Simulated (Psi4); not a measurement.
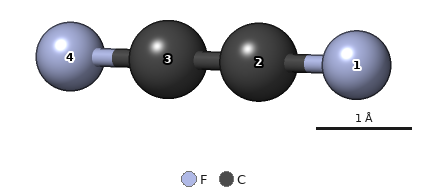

The structure as given in the input (ball-and-stick view, seen at an oblique angle; atoms are numbered from 1 in the order of the input).

Run report: C2F2, single-point calculation

System: C2F2.
Method: B3LYP/def2-SVPD, RKS (Psi4 1.11).

The geometry comes from this level: PBE0-D4/def2-TZVP.

**Output**
```
Psi4 1.11 release

  //>>>>>>>>>>>>>>>>>>>>>>>>>>>>>>>>>>>//
  //    Guess SCF, def2-sv_p_ Basis    //
  //<<<<<<<<<<<<<<<<<<<<<<<<<<<<<<<<<<<//

   => Loading Basis Set <=

    Name: DEF2-SV_P_
    Role: ORBITAL
    Keyword: BASIS

         ---------------------------------------------------------
                           SCF Castup computation
         ---------------------------------------------------------
                                   SCF
                              RKS Reference
                        1 Threads,   1525 MiB Core
         ---------------------------------------------------------

  ==> Geometry <==

    Molecular point group: c1
    Full point group: S2

    Geometry (in Angstrom), charge = 0, multiplicity = 1:

       Center              X                  Y                   Z               Mass
    ------------   -----------------  -----------------  -----------------  -----------------
         F            0.000040077165     0.000013538551     1.869450475597    18.998403162730
         C            0.000040077165     0.000013538551     0.591954373842    12.000000000000
         C           -0.000040077165    -0.000013538551    -0.591954373842    12.000000000000
         F           -0.000040077165    -0.000013538551    -1.869450475597    18.998403162730

  Running in c1 symmetry.

  Rotational constants: A = 893794094.21657  B =      0.11939  C =      0.11939 [cm^-1]
  Rotational constants: A = 26795272845106.96484  B =   3579.10070  C =   3579.10070 [MHz]
  Nuclear repulsion =   95.510996951943397

  Charge       = 0
  Multiplicity = 1
  Electrons    = 30
  Nalpha       = 15
  Nbeta        = 15

  ==> Algorithm <==

  SCF Algorithm Type is DF.
  DIIS enabled.
  MOM disabled.
  Fractional occupation disabled.
  Guess Type is SAD.
  Energy threshold   = 1.00e-06
  Density threshold  = 1.00e-06
  Integral threshold = 1.00e-12

  ==> Primary Basis <==

  Basis Set: DEF2-SV_P_
    Blend: DEF2-SV_P_
    Number of shells: 24
    Number of basis functions: 56
    Number of Cartesian functions: 60
    Spherical Harmonics?: true
    Max angular momentum: 2

  ==> DFT Potential <==

   => LibXC <=

    Version 7.1.2

   => Composite Functional: B3LYP <=

    B3LYP Hyb-GGA Exchange-Correlation Functional

    Deriv               =              1
    GGA                 =           TRUE
    Meta                =          FALSE

    Exchange Hybrid     =           TRUE
    MP2 Hybrid          =          FALSE

   => Exchange Functionals <=

    0.0800   Slater exchange
    0.7200         Becke 88

   => Exact (HF) Exchange <=

    0.2000               HF

   => Correlation Functionals <=

    0.1900   Vosko, Wilk & Nusair (VWN5_RPA)
    0.8100   Lee, Yang & Parr

   => LibXC Density Thresholds  <==

    XC_HYB_GGA_XC_B3LYP:  1.00E-15

   => Molecular Quadrature <=

    Radial Scheme          =       TREUTLER
    Pruning Scheme         =           NONE
    Nuclear Scheme         =       TREUTLER

    Blocking Scheme        =         OCTREE
    BS radius alpha        =              1
    Pruning alpha          =              1
    Radial Points          =             75
    Spherical Points       =            302
    Total Points           =          86178
    Total Blocks           =            690
    Max Points             =            256
    Max Functions          =             55
    Weights Tolerance      =       1.00E-15

   => Loading Basis Set <=

    Name: (DEF2-SV_P_ AUX)
    Role: JKFIT
    Keyword: DF_BASIS_SCF

  ==> Integral Setup <==

  DFHelper Memory: AOs need 0.008 GiB; user supplied 1.002 GiB.
  SCF_SUBTYPE=INCORE selected. In-core MEM_DF algorithm will be used.
  Using in-core AOs.

  ==> MemDFJK: Density-Fitted J/K Matrices <==

    J tasked:                   Yes
    K tasked:                   Yes
    wK tasked:                   No
    Memory [MiB]:              1025
    Algorithm:                 Core
    Schwarz Cutoff:           1E-12
    Mask sparsity (%):       6.1224
    Fitting Condition:        1E-10

   => Auxiliary Basis Set <=

  Basis Set: (DEF2-SV_P_ AUX)
    Blend: DEF2-UNIVERSAL-JKFIT
    Number of shells: 100
    Number of basis functions: 304
    Number of Cartesian functions: 364
    Spherical Harmonics?: true
    Max angular momentum: 4

  Cached 100.0% of DFT collocation blocks in 0.116 [GiB].

  Minimum eigenvalue in the overlap matrix is 4.2759547886E-04.
  Reciprocal condition number of the overlap matrix is 1.1316468133E-04.
    Using symmetric orthogonalization.

  ==> Pre-Iterations <==

  SCF Guess: Superposition of Atomic Densities via on-the-fly atomic UHF (no occupation information).

   -------------------------
    Irrep   Nso     Nmo
   -------------------------
     A         56      56
   -------------------------
    Total      56      56
   -------------------------

  ==> Iterations <==

                           Total Energy        Delta E     RMS |[F,P]|

   @DF-RKS iter SAD:  -275.35515108548964   -2.75355e+02   0.00000e+00
   @DF-RKS iter   1:  -275.43911318571418   -8.39621e-02   7.83794e-03 DIIS/ADIIS
   @DF-RKS iter   2:  -275.47800822503257   -3.88950e-02   5.99878e-03 DIIS/ADIIS
   @DF-RKS iter   3:  -275.53337092266787   -5.53627e-02   1.97964e-03 DIIS/ADIIS
   @DF-RKS iter   4:  -275.53724384801018   -3.87293e-03   3.46231e-04 DIIS/ADIIS
   @DF-RKS iter   5:  -275.53735655257833   -1.12705e-04   2.47912e-05 DIIS
   @DF-RKS iter   6:  -275.53735714908174   -5.96503e-07   1.27949e-06 DIIS
   @DF-RKS iter   7:  -275.53735715186485   -2.78311e-09   1.02447e-07 DIIS
  Energy and wave function converged.

  ==> Post-Iterations <==

   Electrons on quadrature grid:
      Ntotal   =   30.0000035432 ; deviation = 3.543e-06

    Orbital Energies [Eh]
    ---------------------

    Doubly Occupied:

       1A    -24.765236     2A    -24.765017     3A    -10.287751
       4A    -10.284787     5A     -1.279396     6A     -1.277982
       7A     -0.780055     8A     -0.641018     9A     -0.614849
      10A     -0.530446    11A     -0.530446    12A     -0.508753
      13A     -0.508753    14A     -0.287741    15A     -0.287741

    Virtual:

      16A      0.048653    17A      0.085373    18A      0.085373
      19A      0.095007    20A      0.412761    21A      0.434944
      22A      0.434944    23A      0.442022    24A      0.546400
      25A      0.573475    26A      0.573475    27A      0.641560
      28A      1.022548    29A      1.135951    30A      1.135951
      31A      1.149789    32A      1.238737    33A      1.317799
      34A      1.317799    35A      1.463403    36A      1.463403
      37A      1.506997    38A      1.506997    39A      1.800666
      40A      1.863790    41A      1.863790    42A      2.208984
      43A      2.208984    44A      2.210920    45A      2.370899
      46A      3.011713    47A      3.011716    48A      3.023782
      49A      3.023785    50A      3.100072    51A      3.261623
      52A      3.261623    53A      3.665426    54A      3.665426
      55A      3.898653    56A      4.364620

    Final Occupation by Irrep:
              A
    DOCC [    15 ]
    NA   [    15 ]
    NB   [    15 ]

  @DF-RKS Final Energy:  -275.53735715186485

   => Energetics <=

    Nuclear Repulsion Energy =             95.5109969519433974
    One-Electron Energy =                -569.0080619348740356
    Two-Electron Energy =                 223.5785006651524043
    DFT Exchange-Correlation Energy =     -25.6187928340866300
    Empirical Dispersion Energy =           0.0000000000000000
    VV10 Nonlocal Energy =                  0.0000000000000000
    Total Energy =                       -275.5373571518648532

Computation Completed

  //>>>>>>>>>>>>>>>>>>>>>>>>>>>>>>>>>>>//
  //               B3LYP               //
  //<<<<<<<<<<<<<<<<<<<<<<<<<<<<<<<<<<<//

   => Loading Basis Set <=

    Name: DEF2-SVPD
    Role: ORBITAL
    Keyword: BASIS

         ---------------------------------------------------------
                                   SCF
                              RKS Reference
                        1 Threads,   1525 MiB Core
         ---------------------------------------------------------

  ==> Geometry <==

    Molecular point group: c1
    Full point group: S2

    Geometry (in Angstrom), charge = 0, multiplicity = 1:

       Center              X                  Y                   Z               Mass
    ------------   -----------------  -----------------  -----------------  -----------------
         F            0.000040077165     0.000013538551     1.869450475597    18.998403162730
         C            0.000040077165     0.000013538551     0.591954373842    12.000000000000
         C           -0.000040077165    -0.000013538551    -0.591954373842    12.000000000000
         F           -0.000040077165    -0.000013538551    -1.869450475597    18.998403162730

  Running in c1 symmetry.

  Rotational constants: A = 893794094.21657  B =      0.11939  C =      0.11939 [cm^-1]
  Rotational constants: A = 26795272845106.94531  B =   3579.10070  C =   3579.10070 [MHz]
  Nuclear repulsion =   95.510996951943397

  Charge       = 0
  Multiplicity = 1
  Electrons    = 30
  Nalpha       = 15
  Nbeta        = 15

  ==> Algorithm <==

  SCF Algorithm Type is DF.
  DIIS enabled.
  MOM disabled.
  Fractional occupation disabled.
  Guess Type is SAD.
  Energy threshold   = 1.00e-06
  Density threshold  = 1.00e-06
  Integral threshold = 1.00e-12

  ==> Primary Basis <==

  Basis Set: DEF2-SVPD
    Blend: DEF2-SVPD
    Number of shells: 34
    Number of basis functions: 86
    Number of Cartesian functions: 94
    Spherical Harmonics?: true
    Max angular momentum: 2

  ==> DFT Potential <==

   => LibXC <=

    Version 7.1.2

   => Composite Functional: B3LYP <=

    B3LYP Hyb-GGA Exchange-Correlation Functional

    Deriv               =              1
    GGA                 =           TRUE
    Meta                =          FALSE

    Exchange Hybrid     =           TRUE
    MP2 Hybrid          =          FALSE

   => Exchange Functionals <=

    0.0800   Slater exchange
    0.7200         Becke 88

   => Exact (HF) Exchange <=

    0.2000               HF

   => Correlation Functionals <=

    0.1900   Vosko, Wilk & Nusair (VWN5_RPA)
    0.8100   Lee, Yang & Parr

   => LibXC Density Thresholds  <==

    XC_HYB_GGA_XC_B3LYP:  1.00E-15

   => Molecular Quadrature <=

    Radial Scheme          =       TREUTLER
    Pruning Scheme         =           NONE
    Nuclear Scheme         =       TREUTLER

    Blocking Scheme        =         OCTREE
    BS radius alpha        =              1
    Pruning alpha          =              1
    Radial Points          =             75
    Spherical Points       =            302
    Total Points           =          87844
    Total Blocks           =            714
    Max Points             =            256
    Max Functions          =             85
    Weights Tolerance      =       1.00E-15

   => Loading Basis Set <=

    Name: (DEF2-SVPD AUX)
    Role: JKFIT
    Keyword: DF_BASIS_SCF

  Computing basis projection from DEF2-SV_P_ to DEF2-SVPD

  ==> Integral Setup <==

  DFHelper Memory: AOs need 0.019 GiB; user supplied 0.923 GiB.
  SCF_SUBTYPE=INCORE selected. In-core MEM_DF algorithm will be used.
  Using in-core AOs.

  ==> MemDFJK: Density-Fitted J/K Matrices <==

    J tasked:                   Yes
    K tasked:                   Yes
    wK tasked:                   No
    Memory [MiB]:               944
    Algorithm:                 Core
    Schwarz Cutoff:           1E-12
    Mask sparsity (%):       2.5960
    Fitting Condition:        1E-10

   => Auxiliary Basis Set <=

  Basis Set: (DEF2-SVPD AUX)
    Blend: DEF2-UNIVERSAL-JKFIT
    Number of shells: 100
    Number of basis functions: 304
    Number of Cartesian functions: 364
    Spherical Harmonics?: true
    Max angular momentum: 4

  Cached 100.0% of DFT collocation blocks in 0.195 [GiB].

  Minimum eigenvalue in the overlap matrix is 2.1242148889E-05.
  Reciprocal condition number of the overlap matrix is 3.2035366355E-06.
    Using symmetric orthogonalization.

  ==> Pre-Iterations <==

  SCF Guess: Orbitals guess was supplied from a previous computation.

   -------------------------
    Irrep   Nso     Nmo
   -------------------------
     A         86      86
   -------------------------
    Total      86      86
   -------------------------

  ==> Iterations <==

                           Total Energy        Delta E     RMS |[F,P]|

   @DF-RKS iter   0:  -275.53735715191192   -2.75537e+02   2.30661e-03
   @DF-RKS iter   1:  -275.55501174005400   -1.76546e-02   3.77057e-04 DIIS/ADIIS
   @DF-RKS iter   2:  -275.55468277017047    3.28970e-04   5.48025e-04 DIIS/ADIIS
   @DF-RKS iter   3:  -275.55536032966518   -6.77559e-04   3.92808e-05 DIIS
   @DF-RKS iter   4:  -275.55536506346249   -4.73380e-06   1.00014e-05 DIIS
   @DF-RKS iter   5:  -275.55536545746872   -3.94006e-07   4.18460e-07 DIIS
  Energy and wave function converged.

  ==> Post-Iterations <==

   Electrons on quadrature grid:
      Ntotal   =   30.0000035765 ; deviation = 3.576e-06

    Orbital Energies [Eh]
    ---------------------

    Doubly Occupied:

       1A    -24.782036     2A    -24.781833     3A    -10.297356
       4A    -10.294499     5A     -1.292687     6A     -1.291287
       7A     -0.787672     8A     -0.654224     9A     -0.627700
      10A     -0.542785    11A     -0.542785    12A     -0.522018
      13A     -0.522018    14A     -0.297210    15A     -0.297210

    Virtual:

      16A     -0.003216    17A      0.006857    18A      0.075902
      19A      0.075902    20A      0.106699    21A      0.106699
      22A      0.110000    23A      0.122521    24A      0.143672
      25A      0.143672    26A      0.188550    27A      0.191965
      28A      0.213615    29A      0.213616    30A      0.335086
      31A      0.346657    32A      0.346657    33A      0.370117
      34A      0.419958    35A      0.424114    36A      0.424114
      37A      0.444953    38A      0.444953    39A      0.537207
      40A      0.614254    41A      0.614254    42A      0.635602
      43A      0.635602    44A      0.647333    45A      0.679830
      46A      0.702055    47A      0.702055    48A      0.773463
      49A      0.773463    50A      0.788404    51A      0.788406
      52A      0.989663    53A      0.993820    54A      1.052565
      55A      1.052565    56A      1.065700    57A      1.161312
      58A      1.361787    59A      1.489923    60A      1.489923
      61A      1.528146    62A      1.528146    63A      1.610610
      64A      1.610610    65A      1.692047    66A      1.846486
      67A      1.917904    68A      1.917904    69A      1.957465
      70A      1.957465    71A      2.216303    72A      2.452983
      73A      2.500156    74A      2.500156    75A      2.523213
      76A      3.157862    77A      3.259228    78A      3.259231
      79A      3.311560    80A      3.311563    81A      3.354982
      82A      3.354982    83A      3.687526    84A      3.687526
      85A      4.086015    86A      4.612398

    Final Occupation by Irrep:
              A
    DOCC [    15 ]
    NA   [    15 ]
    NB   [    15 ]

  @DF-RKS Final Energy:  -275.55536545746872

   => Energetics <=

    Nuclear Repulsion Energy =             95.5109969519433974
    One-Electron Energy =                -568.6990187432750190
    Two-Electron Energy =                 223.2193478778952169
    DFT Exchange-Correlation Energy =     -25.5866915440323588
    Empirical Dispersion Energy =           0.0000000000000000
    VV10 Nonlocal Energy =                  0.0000000000000000
    Total Energy =                       -275.5553654574687243

Computation Completed

Properties will be evaluated at   0.000000,   0.000000,   0.000000 [a0]

Properties computed using the SCF density matrix

 Multipole Moments:

 ------------------------------------------------------------------------------------
     Multipole            Electronic (a.u.)      Nuclear  (a.u.)        Total (a.u.)
 ------------------------------------------------------------------------------------

 L = 1.  Multiply by 2.5417464519 to convert [e a0] to [Debye]
 Dipole X            :         -0.0000000            0.0000000           -0.0000000
 Dipole Y            :         -0.0000000           -0.0000000           -0.0000000
 Dipole Z            :         -0.0000000            0.0000000           -0.0000000
 Magnitude           :                                                    0.0000000

 ------------------------------------------------------------------------------------

	total time  =          4 seconds =       0.07 minutes

  Variable Map:
  ----------------------------------------------------------------------------
  "CURRENT ENERGY"              =>    -275.555365457469
  "CURRENT REFERENCE ENERGY"    =>    -275.555365457469
  "DD SOLVATION ENERGY"         =>       0.000000000000
  "DFT FUNCTIONAL TOTAL ENERGY" =>    -275.555365457469
  "DFT TOTAL ENERGY"            =>    -275.555365457469
  "DFT VV10 ENERGY"             =>       0.000000000000
  "DFT XC ENERGY"               =>     -25.586691544032
  "GRID ELECTRONS ALPHA"        =>      15.000001788231
  "GRID ELECTRONS BETA"         =>      15.000001788231
  "GRID ELECTRONS TOTAL"        =>      30.000003576462
  "NUCLEAR REPULSION ENERGY"    =>      95.510996951943
  "ONE-ELECTRON ENERGY"         =>    -568.699018743275
  "PCM POLARIZATION ENERGY"     =>       0.000000000000
  "PE ENERGY"                   =>       0.000000000000
  "SCF ITERATION ENERGY"        =>    -275.555365457469
  "SCF ITERATIONS"              =>       5.000000000000
  "SCF TOTAL ENERGY"            =>    -275.555365457469
  "TWO-ELECTRON ENERGY"         =>     223.219347877895
  "XC GRID RADIAL POINTS"       =>      75.000000000000
  "XC GRID SPHERICAL POINTS"    =>     302.000000000000
  "XC GRID TOTAL POINTS"        =>   87844.000000000000

  Array Variable Map:
  ----------------------------------------------------------------------------
  "CURRENT DIPOLE"              =>      -0.000000000000 ... -0.000000000734 1 by 3
  "SCF DIPOLE"                  =>      -0.000000000000 ... -0.000000000734 1 by 3
  "SCF TOTAL ENERGIES"          =>    -275.537357151912 ... -275.555365457469 1 by 6

    Psi4 run time: 0:00:03.34
```

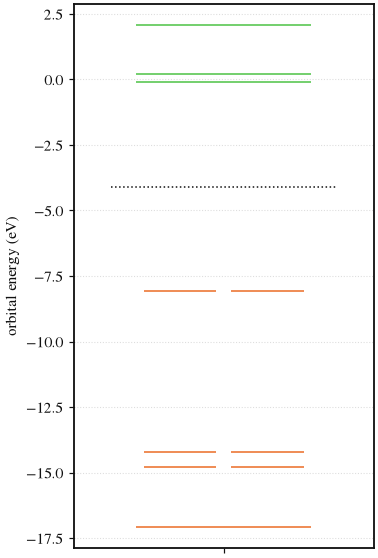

Orbital energies near the frontier; the dotted line parts filled from empty levels, and levels within 0.02 eV of each other stand side by side. Highest filled −8.09 eV, lowest empty −0.09 eV, 8.00 eV apart.

This output came from the following input.

**Input file (job.in)**
```
memory 1600 mb

molecule geom {
  0 1
  F     -0.136400     0.128000     1.852800
  C     -0.033700     0.030200     0.583200
  C      0.061400    -0.060400    -0.593400
  F      0.164100    -0.158200    -1.863000
  symmetry c1
}

set {
  basis       def2-SVPD
  scf_type    df
  basis_guess true
}

e, wfn = energy('b3lyp', return_wfn=True)
print_variables()
```

Launched with:
```bash
psi4 -i job.in -o job.out -n 1
```

**Key numbers**

| quantity | value |
| --- | --- |
| outcome | converged |
| total energy | −275.555365 hartree |
| basis functions | 86 |
| HOMO | −8.09 eV |
| LUMO | −0.09 eV |
| dipole moment | 0.00 D |
| hardware | 1 thread of Intel Xeon @ 2.80GHz (Skylake/Cascade Lake), 24 GiB of memory available, shared host |
| wall time | 4.5 s |
| peak memory | 0.43 GiB |
